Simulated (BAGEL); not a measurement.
**C2H2Cl2 (cis-1,2-Dichloroethene) at 4 levels**

Wanted: a comparison of 4 runs (B3LYP/6-31G*, B3LYP/6-311+G**, PBE0/6-311+G**, RI-MP2/6-311+G**) of C2H2Cl2 (cis-1,2-Dichloroethene). 

The calculation is run with BAGEL 1.2.2.

2 further runs of the same task are left out: 2 set aside as unsound or not needed.

**1. The structure to begin with**

C2H2Cl2: 6 atoms, total charge 0, spin state singlet. As SMILES, `Cl/C=C\Cl`. Geometry: relaxed at PBE0-D4/def2-TZVP.

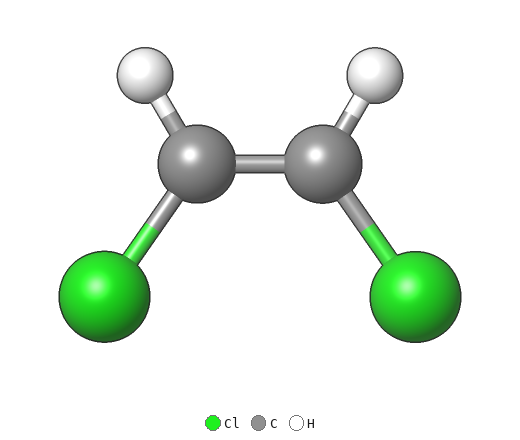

The structure, seen from a chosen angle (chlorine green, carbon grey, hydrogen white).

**2. A single-point energy at B3LYP/6-31G(d) (density fitting with cc-pvqz-jkfit, spherical functions) (run 1)**

calc.json reads:

```json
{ "bagel" : [

{
  "title" : "molecule",
  "basis" : "6-31gs.json",
  "df_basis" : "cc-pvqz-jkfit",
  "angstrom" : true,
  "geometry" : [
    { "atom" : "Cl", "xyz" : [       0.715370,      -1.874620,      -0.448160 ] },
    { "atom" : "C", "xyz" : [       0.641760,      -0.223420,      -0.028920 ] },
    { "atom" : "C", "xyz" : [      -0.475600,       0.475660,       0.100770 ] },
    { "atom" : "Cl", "xyz" : [      -2.046720,      -0.146510,      -0.127570 ] },
    { "atom" : "H", "xyz" : [       1.602850,       0.246110,       0.133560 ] },
    { "atom" : "H", "xyz" : [      -0.437660,       1.522780,       0.370320 ] }
  ]
},

{ "title" : "ks", "xc_func" : "b3lyp", "charge" : 0 },

{ "title" : "print", "file" : "orbitals.molden", "orbitals" : true }

]}
```

The basis set 6-31G* is read from a file made from the Basis Set Exchange's data (not shown).

Launch:

```sh
$ BAGEL_NUM_THREADS=1 BAGEL calc.json > calc.out
```

What it wrote:

```text
* using 1 threads per process

  ===============================================================
  ===============================================================

  *** Geometry ***

  { "atom" : "Cl", "xyz" : [      1.351853,     -3.542518,     -0.846900 ] },
  { "atom" : "C", "xyz" : [      1.212751,     -0.422203,     -0.054651 ] },
  { "atom" : "C", "xyz" : [     -0.898754,      0.898867,      0.190428 ] },
  { "atom" : "Cl", "xyz" : [     -3.867740,     -0.276864,     -0.241072 ] },
  { "atom" : "H", "xyz" : [      3.028948,      0.465080,      0.252392 ] },
  { "atom" : "H", "xyz" : [     -0.827058,      2.877637,      0.699803 ] },

  Number of auxiliary basis functions:      610

  Since a DF basis is specified, we compute 2- and 3-index integrals:
    o Being stored without compression. Storage requirement is 0.023 GB

  Number of basis functions:       68
  Number of electrons      :       48

    * METHOD: MOLECULE                             0.39

  *** Kohn-Sham DFT ***

    * Removing 10817 points whose weight is below 1.00e-10
    * Grid points: 78619

  === Nuclear Repulsion ===
   186.1164050353

       - DIIS with orbital gradients will be used.

  === KS iteration (b3lyp / 6-31gs.json) ===
      0       -979.19077366          0.14227334           0.31
      1       -974.45856484          0.16431066           0.29
      2       -973.02212202          0.16401125           0.30
      3       -993.06117324          0.10419566           0.29
      4       -996.95709406          0.04263275           0.29
      5       -997.74860732          0.00697834           0.30
      6       -997.74334936          0.00846268           0.30
      7       -997.76726320          0.00246260           0.30
      8       -997.76926284          0.00020571           0.30
      9       -997.76927313          0.00010640           0.30
     10       -997.76927958          0.00001426           0.30
     11       -997.76927973          0.00000762           0.30
     12       -997.76927976          0.00000300           0.31
     13       -997.76927977          0.00000108           0.30
     14       -997.76927977          0.00000041           0.31
     15       -997.76927977          0.00000002           0.30
     16       -997.76927977          0.00000001           0.31
    * SCF iteration converged.

    * Permanent dipole moment:
           (   -0.412656,    -0.626424,    -0.178441) a.u.

    * METHOD: KS                                   5.37

    * METHOD: PRINT                                0.01

  ===============================================================
```

Wall time 6 s (1 thread of Arm Neoverse V2, shared host); peak memory 0.3 GiB.

**3. The energy at B3LYP/6-311+G(d,p) (density fitting with cc-pvqz-jkfit) (run 2)**

dft.json reads:

```json
{ "bagel": [

{
  "title": "molecule",
  "basis": "6-311+gss.json",
  "df_basis": "cc-pvqz-jkfit",
  "angstrom": "true",
  "geometry": [
    { "atom": "Cl", "xyz": [    0.715370,   -1.874620,   -0.448160 ] },
    { "atom": "C", "xyz": [    0.641760,   -0.223420,   -0.028920 ] },
    { "atom": "C", "xyz": [   -0.475600,    0.475660,    0.100770 ] },
    { "atom": "Cl", "xyz": [   -2.046720,   -0.146510,   -0.127570 ] },
    { "atom": "H", "xyz": [    1.602850,    0.246110,    0.133560 ] },
    { "atom": "H", "xyz": [   -0.437660,    1.522780,    0.370320 ] }
  ]
},
{
  "title": "ks",
  "xc_func": "b3lyp"
},
{
  "title": "print",
  "file": "orbitals.molden",
  "orbitals": "true"
}

]}
```

The basis set 6-311+G** is read from a file made from the Basis Set Exchange's data (not shown).

Launch:

```sh
$ BAGEL_NUM_THREADS=1 BAGEL dft.json > dft.out
```

What it wrote:

```text
* using 1 threads per process

  ===============================================================
  ===============================================================

  *** Geometry ***

  { "atom" : "Cl", "xyz" : [      1.351853,     -3.542518,     -0.846900 ] },
  { "atom" : "C", "xyz" : [      1.212751,     -0.422203,     -0.054651 ] },
  { "atom" : "C", "xyz" : [     -0.898754,      0.898867,      0.190428 ] },
  { "atom" : "Cl", "xyz" : [     -3.867740,     -0.276864,     -0.241072 ] },
  { "atom" : "H", "xyz" : [      3.028948,      0.465080,      0.252392 ] },
  { "atom" : "H", "xyz" : [     -0.827058,      2.877637,      0.699803 ] },

  Number of auxiliary basis functions:      610

  Since a DF basis is specified, we compute 2- and 3-index integrals:
    o Being stored without compression. Storage requirement is 0.066 GB

  Number of basis functions:      116
  Number of electrons      :       48

    * METHOD: MOLECULE                             0.45

  *** Kohn-Sham DFT ***

    * Removing 10817 points whose weight is below 1.00e-10
    * Grid points: 78619

  === Nuclear Repulsion ===
   186.1164050353

       - DIIS with orbital gradients will be used.

  === KS iteration (b3lyp / 6-311+gss.json) ===
      0       -940.08173009          0.19471413           0.51
      1       -955.83754969          0.25523979           0.49
      2       -960.38220785          0.14787232           0.50
      3       -956.38737483          0.17945650           0.50
      4       -995.04820461          0.06039822           0.49
      5       -994.52844250          0.07525886           0.49
      6       -996.49291132          0.05138147           0.49
      7       -997.27617495          0.03443964           0.49
      8       -997.81316162          0.01033175           0.50
      9       -997.82190165          0.00942257           0.50
     10       -997.85715170          0.00169992           0.50
     11       -997.85885201          0.00030141           0.50
     12       -997.85890564          0.00005604           0.50
     13       -997.85890700          0.00001861           0.50
     14       -997.85890714          0.00000918           0.51
     15       -997.85890718          0.00000128           0.51
     16       -997.85890718          0.00000053           0.50
     17       -997.85890718          0.00000017           0.50
     18       -997.85890718          0.00000004           0.50
     19       -997.85890718          0.00000001           0.50
    * SCF iteration converged.

    * Permanent dipole moment:
           (   -0.391342,    -0.594052,    -0.169213) a.u.

    * METHOD: KS                                  10.36

    * METHOD: PRINT                                0.02

  ===============================================================
```

Wall time 11 s (1 thread of Arm Neoverse V2, shared host); peak memory 0.45 GiB.

Run 3 isn't shown in full; the table further down has it.

**4. A single-point energy at RI-MP2/6-311+G(d,p) (density fitting with cc-pvqz-jkfit) (run 4)**

job.json reads:

```json
{ "bagel": [

{
  "title": "molecule",
  "basis": "6-311+gss.json",
  "df_basis": "cc-pvqz-jkfit",
  "angstrom": true,
  "geometry": [
    { "atom": "Cl", "xyz": [       0.715370,      -1.874620,      -0.448160 ] },
    { "atom": "C", "xyz": [       0.641760,      -0.223420,      -0.028920 ] },
    { "atom": "C", "xyz": [      -0.475600,       0.475660,       0.100770 ] },
    { "atom": "Cl", "xyz": [      -2.046720,      -0.146510,      -0.127570 ] },
    { "atom": "H", "xyz": [       1.602850,       0.246110,       0.133560 ] },
    { "atom": "H", "xyz": [      -0.437660,       1.522780,       0.370320 ] }
  ]
},

{
  "title": "hf"
},

{
  "title": "mp2",
  "ncore": 12
}

]}
```

The basis set 6-311+G** is read from a file made from the Basis Set Exchange's data (not shown).

Launch:

```sh
$ BAGEL_NUM_THREADS=1 BAGEL job.json > job.out
```

What it wrote:

```text
* using 1 threads per process

  ===============================================================
  ===============================================================

  *** Geometry ***

  { "atom" : "Cl", "xyz" : [      1.351853,     -3.542518,     -0.846900 ] },
  { "atom" : "C", "xyz" : [      1.212751,     -0.422203,     -0.054651 ] },
  { "atom" : "C", "xyz" : [     -0.898754,      0.898867,      0.190428 ] },
  { "atom" : "Cl", "xyz" : [     -3.867740,     -0.276864,     -0.241072 ] },
  { "atom" : "H", "xyz" : [      3.028948,      0.465080,      0.252392 ] },
  { "atom" : "H", "xyz" : [     -0.827058,      2.877637,      0.699803 ] },

  Number of auxiliary basis functions:      610

  Since a DF basis is specified, we compute 2- and 3-index integrals:
    o Being stored without compression. Storage requirement is 0.066 GB

  Number of basis functions:      116
  Number of electrons      :       48

    * METHOD: MOLECULE                             0.45

  *** RHF ***

  === Nuclear Repulsion ===
   186.1164050353

      * DIIS with orbital gradients will be used.

  === RHF iteration (6-311+gss.json) ===
      0       -995.78284950          0.01309836           0.18
      1       -995.88143421          0.00623797           0.18
      2       -995.89910043          0.00141020           0.18
      3       -995.90078217          0.00036578           0.18
      4       -995.90090105          0.00009319           0.18
      5       -995.90091410          0.00003108           0.18
      6       -995.90091544          0.00000776           0.18
      7       -995.90091553          0.00000143           0.18
      8       -995.90091553          0.00000042           0.18
      9       -995.90091553          0.00000016           0.18
     10       -995.90091553          0.00000004           0.18
     11       -995.90091553          0.00000002           0.18
     12       -995.90091553          0.00000000           0.18
    * SCF iteration converged.

    * Permanent dipole moment:
           (   -0.462570,    -0.702221,    -0.200033) a.u.

    * METHOD: HF                                   2.67

  *** RHF ***

  === Nuclear Repulsion ===
   186.1164050353

      * DIIS with orbital gradients will be used.

  === RHF iteration (6-311+gss.json) ===
      0       -995.90091553          0.00000000           0.18
    * SCF iteration converged.

    * Permanent dipole moment:
           (   -0.462570,    -0.702222,    -0.200033) a.u.

  === DF-MP2 calculation ===

    * freezing 12 orbitals
    * 3-index integral transformation done
    * assembly done

      MP2 correlation energy:   -0.5580298117      0.11

      MP2 total energy:       -996.4589453429

    * METHOD: MP2                                  0.48

  ===============================================================
```

Run time: 3.9 s. Hardware: 1 thread of Arm Neoverse V2, shared host; peak memory 0.19 GiB.

**5. The series**

| run | level | frozen core orbitals | energy (Eh) | dipole moment (D) | HOMO energy (eV) | LUMO energy (eV) | wall time |
| --- | --- | --- | --- | --- | --- | --- | --- |
| 1 | B3LYP/6-31G* (density fitting with cc-pvqz-jkfit, spherical functions) | – | -997.769280 | 1.96 | -6.98 | -0.30 | 6 s |
| 2 | B3LYP/6-311+G** (density fitting with cc-pvqz-jkfit) | – | -997.858907 | 1.86 | -7.22 | -0.75 | 11 s |
| 3 | PBE0/6-311+G** (density fitting with cc-pvqz-jkfit) | – | -997.430009 | 1.89 | -7.45 | -0.52 | 11 s |
| 4 | RI-MP2/6-311+G** (density fitting with cc-pvqz-jkfit) | 12 | -996.458945 | – | – | – | 3.9 s |

**6. Outcome**

```
                                           quantity          value
                                run 4: total energy  -996.45895 Eh
run 4: correlation energy (12 core orbitals frozen)     -558.0 mEh
```

What this shows: Over runs 1, 2, 3 the dipole moment (its size) runs from 1.86 D (B3LYP/6-311+G**) to 1.96 D (B3LYP/6-31G*). Over runs 1, 2, 3 the HOMO–LUMO gap runs from 6.48 eV (B3LYP/6-311+G**) to 6.93 eV (PBE0/6-311+G**). Totals of different functionals can't be ranked against each other. All runs together took 32 s, the longest 11 s.
